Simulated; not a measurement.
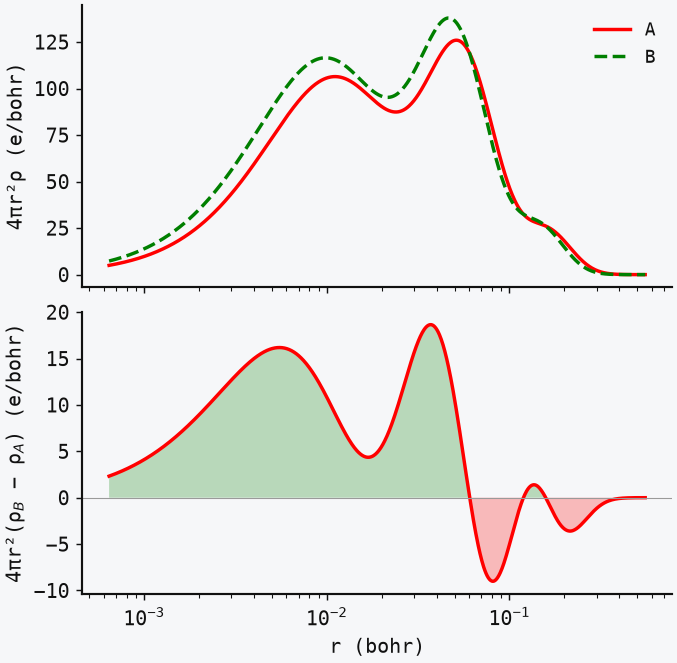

Two nuclei with the same 13 electrons, [Ne] 3s2 3p1 (high spin), were computed: Po⁷¹⁺; Pt⁶⁵⁺. All numbers are computed, not measured: scalar-relativistic Kohn-Sham, LDA (Slater exchange, Perdew-Wang correlation), spin-polarised, spherical densities, finite nucleus (the in-house radial solver).

The plot shows both radial densities and the radial density of run B less that of run A; on the logarithmic r axis, areas aren't charges.

Which run is A and which is B? Where does the charge move?

Answer. A is Pt⁶⁵⁺; B is Po⁷¹⁺. B holds 0.70 electrons more than A where the difference is positive (most at r = 0.037 bohr) and 0.70 electrons fewer where it is negative (most at r = 0.081 bohr), with no net change. The larger nuclear charge draws every shell in.

Timing: two timed runs behind this needed 0.16 s of wall time each, on one thread of Arm Neoverse N1. The hosts were shared with other jobs, which can slow a run.
